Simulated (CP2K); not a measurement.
# Inner-shell spectrum of guanidine, part 3 of 3

Wanted: line positions and strengths at the C K and N K edges of guanidine.

CP2K 2026.2; core excitations of guanidine by linear-response TDDFT with core-valence separation.

So far. Step 9 (Another basis, C K edge): Against PBEh(45%) in aug-cc-pVDZ, the leading line moves by -0.07 eV, to 283.79 eV; the strength of C2's goes from 0.0750 to 0.0782. The next line of C2 over the strength cut lies 4.59 eV higher, against 3.88. Step 10 (Another basis, N K edge): Against PBEh(45%) in aug-cc-pVDZ, the leading line moves by +0.01 eV, to 395.65 eV. For N1 the rule picks another line of the list in the two runs, so no shift is given.

**11. A changed run, C K edge**

Level of this step: core excitations by linear-response TDDFT with core-valence separation, all-electron GAPW, PBEh(45%) (CP2K).

In this try the input is made faulty on purpose, to show what that does.

run.inp

```
&GLOBAL
  PROJECT mol
  RUN_TYPE ENERGY
  PRINT_LEVEL LOW
  PREFERRED_DIAG_LIBRARY SCALAPACK
&END GLOBAL
&FORCE_EVAL
  &DFT
    BASIS_SET_FILE_NAME EMSL_BASIS_SETS
    POTENTIAL_FILE_NAME POTENTIAL
    AUTO_BASIS RI_XAS MEDIUM
    CHARGE 0
    &MGRID
      CUTOFF 300
      REL_CUTOFF 50
      NGRIDS 5
    &END MGRID
    &QS
      METHOD GAPW
    &END QS
    &POISSON
      PERIODIC NONE
      PSOLVER WAVELET
    &END POISSON
    &SCF
      SCF_GUESS RESTART
      EPS_SCF 1.0E-07
      MAX_SCF 60
    &END SCF
    &XC
      &XC_FUNCTIONAL
        &HYB_GGA_XC_PBEH
          _BETA 0.45
        &END HYB_GGA_XC_PBEH
      &END XC_FUNCTIONAL
      &HF
        FRACTION 0.45
        &MEMORY
          MAX_MEMORY 3600
        &END MEMORY
      &END HF
    &END XC
    &XAS_TDP
      &DONOR_STATES
        DEFINE_EXCITED BY_INDEX
        ATOM_LIST 2
        STATE_TYPES 1s
        N_SEARCH 4
        LOCALIZE
      &END DONOR_STATES
      TAMM_DANCOFF T
      N_EXCITED 2
      GRID C 150 200
      &KERNEL
        RI_REGION 3
        &XC_FUNCTIONAL
          &HYB_GGA_XC_PBEH
            _BETA 0.45
          &END HYB_GGA_XC_PBEH
        &END XC_FUNCTIONAL
        &EXACT_EXCHANGE
          FRACTION 0.45
        &END EXACT_EXCHANGE
      &END KERNEL
    &END XAS_TDP
    &LOCALIZE
    &END LOCALIZE
  &END DFT
  &SUBSYS
    &CELL
      ABC 12 12 12
      PERIODIC NONE
    &END CELL
    &TOPOLOGY
      &CENTER_COORDINATES
      &END CENTER_COORDINATES
    &END TOPOLOGY
    &COORD
      N     0.865823    0.749901   -0.358663
      C    -0.002746   -0.242540    0.110411
      N    -1.345623    0.095110   -0.080470
      N     0.308355   -1.369340    0.655629
      H     1.830688    0.638832   -0.063921
      H     0.532677    1.704907   -0.245794
      H    -1.550065    0.540695   -0.971921
      H    -1.953120   -0.698810    0.107170
      H     1.314011   -1.418753    0.847559
    &END COORD
    &KIND N
      BASIS_SET aug-cc-pVDZ
      POTENTIAL ALL
    &END KIND
    &KIND C
      BASIS_SET aug-cc-pVDZ
      POTENTIAL ALL
    &END KIND
    &KIND H
      BASIS_SET aug-cc-pVDZ
      POTENTIAL ALL
    &END KIND
  &END SUBSYS
&END FORCE_EVAL
```

Started as:

```console
$ OMP_NUM_THREADS=2 cp2k.psmp -i run.inp -o run.out
```

Numbers of over 12 decimals in the logs are rounded to 6 here.

The log of the run:

```text
 [... SCF ...]
 Total energy:                                              -205.188781
 [...]
  # Start of calculations for donor state of type 1s for atom   2 of kind C
    The following localized MO(s) have been associated with the donor state(s)
    based on the overlap with the components of a minimal STO basis:
                                             Spin   MO index     overlap(sum)
                                                1          4          1.00411
    The next best overlap for spin 1 is 0.00000 for MO with index    1
    Mulliken population analysis retricted to the associated MO(s) yields:
                                                  Spin  MO index     charge
                                                     1         4      1.005
    Calculations done:
    First singlet XAS excitation energy (eV):                283.861061
  !===========================================================================!
  !     End of TDDFPT driven X-rays absorption spectroscopy calculations      !
  !===========================================================================!
 ENERGY| Total FORCE_EVAL ( QS ) energy [hartree]           -205.188781
```

The job ended after 12 s (2 threads of Arm Neoverse V2, shared host; peak memory 1.3 GiB).

The input has a fault: far too few excited states. Against PBEh(45%) in aug-cc-pVDZ, the leading lines stay where they were.

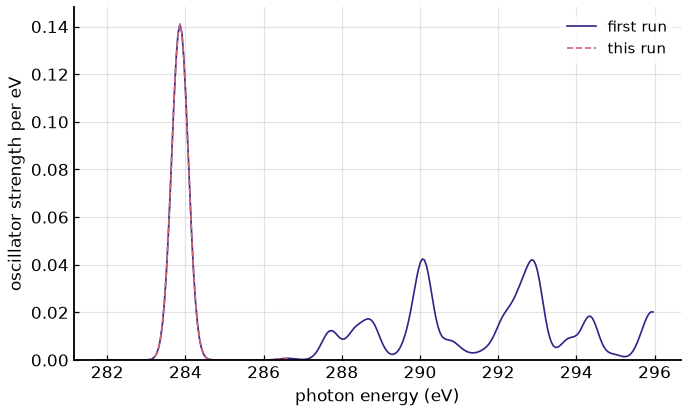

This run beside the first.

**12. The C K edge level by level**

| level | exact exchange (%) | C2 (eV) |
| --- | --- | --- |
| PBEh(45%) | 45 | 283.86 |
| BHandHLYP | 50 | 285.82 |
| PBEh(45%) + GW2X | 45 | 290.05 |

Leading lines.

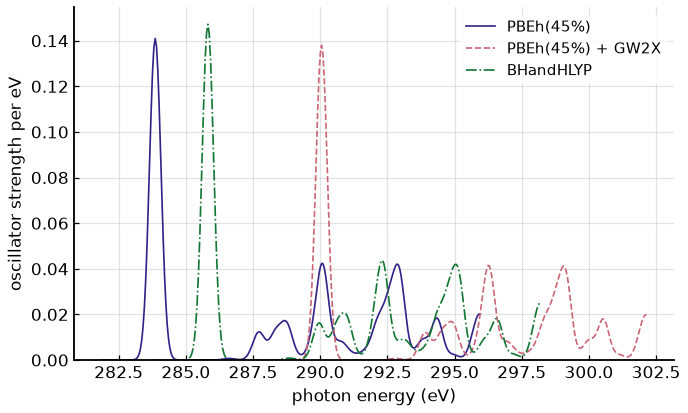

The spectrum at each level.

**13. The N K edge level by level**

| level | exact exchange (%) | N1 (eV) | N4 (eV) |
| --- | --- | --- | --- |
| PBE0 | 25 | 390.51 | 388.77 |
| PBEh(45%) | 45 | 398.06 | 395.64 |
| PBEh(45%) + GW2X | 45 | 403.64 | 400.75 |

Leading lines.

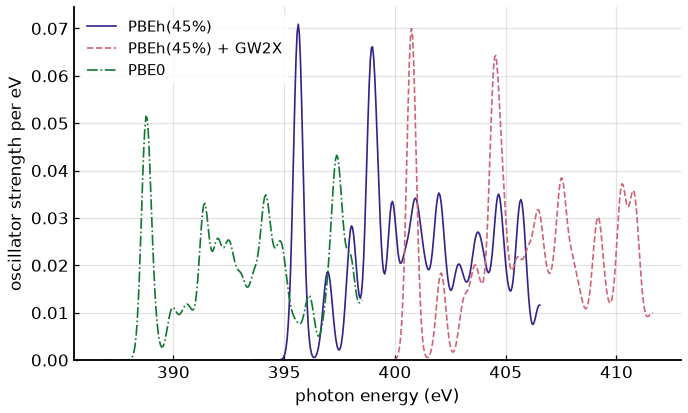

The spectrum at each level.

**14. Outcome**

| Property | Result |
| --- | --- |
| C 1s ionisation energy, PBEh(45%) + GW2X | C2 294.94 eV |
| N 1s ionisation energy, PBEh(45%) + GW2X | N1 406.55 and N4 404.32 eV |
| C K edge, leading lines, PBEh(45%) + GW2X | C2 290.05 eV |
| N K edge, leading lines, PBEh(45%) + GW2X | N1 403.64 eV and N4 400.75 eV |

At the C K edge the leading line of C2 moves from 283.9 eV (PBEh(45%)) to 285.8 eV (BHandHLYP); with GW2X it lies at 290.1 eV (PBEh(45%)). At the N K edge the leading line of N1 moves from 390.5 eV (PBE0) to 398.1 eV (PBEh(45%)); with GW2X it lies at 403.6 eV (PBEh(45%)). At PBEh(45%) + GW2X the leading lines run from N4 (bonded to C and H) to N1 (bonded to C and 2 H) over 2.89 eV. Lines are vertical, at one geometry, with no vibrational structure. GW2X ionisation energies and lines can be off by 1 to 2 eV either way, and a good line position may hide errors that cancel. These values hold no scalar relativity, about 0.1 eV for C 1s. Rydberg lines, and the discretised continuum above threshold, depend on the basis and the box.

[Banner, clock and machine lines of the logs are left out without a mark of their own.]

[Logs are printed without paths, hosts, clocks, repeated set-up lines and the standing remarks that a program may print on its own settings, such as how far it seeks lower states.]

[Hosts, paths, dates, database ids (printed as entryN), source tags and the programs' standing remarks are cut or masked in the printed files.]
